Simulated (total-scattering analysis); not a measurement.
# Bcc Fe on heating

432 atoms of bcc Fe were heated step by step at zero pressure. The method: classical molecular dynamics, EAM Fe potential (Mendelev et al., Philos. Mag. 83, 3977 (2003)). Each point is an average over 5.2 ps; the energy holds the mean potential energy and 3/2 kT of motion.

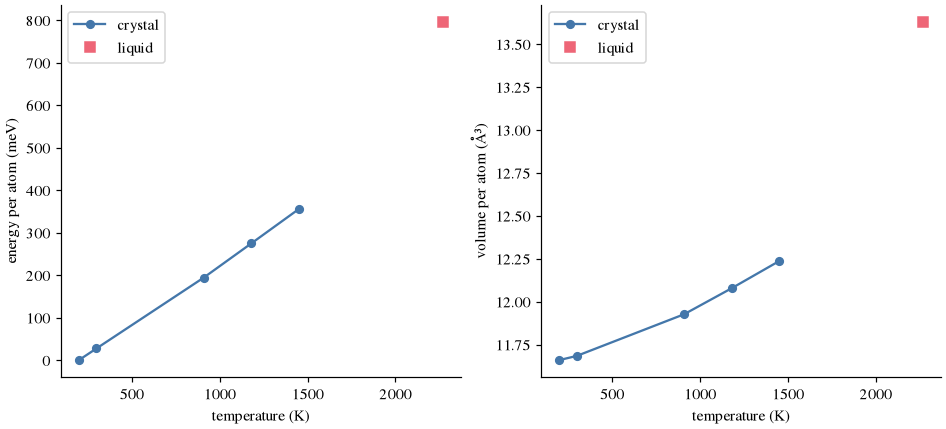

In the crystal the energy rises in a nearly straight line. Up to 910 K its slope is 3.17 k per atom (k is Boltzmann's constant). Classical mechanics gives 3 k for atoms on harmonic springs, half in motion and half in the springs: the rule of Dulong and Petit. The small difference comes from forces that aren't quite harmonic. Quantum effects, which this run leaves out, would lower it at low temperature. The volume per atom grows with it. A straight line up to 910 K means a linear expansion coefficient of 11 × 10⁻⁶ per K (a third of the relative slope of the volume). That is this potential's value, not a measured one. The crystal still holds at 1450 K, and the run at 2270 K is liquid. The melting point can't be read off from that: a small perfect crystal without a surface overheats, so it may even lie below 1450 K. Against the crystal's line, carried on to 2270 K, the liquid lies about 196 meV per atom higher and takes 7 % more room.

| T (K) | state | energy from the first point (meV/atom) | volume (Å³/atom) |
| --- | --- | --- | --- |
| 200 | crystal | 0.0 | 11.659 |
| 300 | crystal | 27.4 | 11.684 |
| 910 | crystal | 194.2 | 11.926 |
| 1180 | crystal | 274.6 | 12.077 |
| 1450 | crystal | 355.4 | 12.235 |
| 2270 | liquid | 797.0 | 13.631 |

Values given without a source come from calculations.

The run (LAMMPS, dynamics of 29052 steps in all, Fe, 432 atoms) took 22 s on 1 thread of Arm Neoverse V1, shared host.
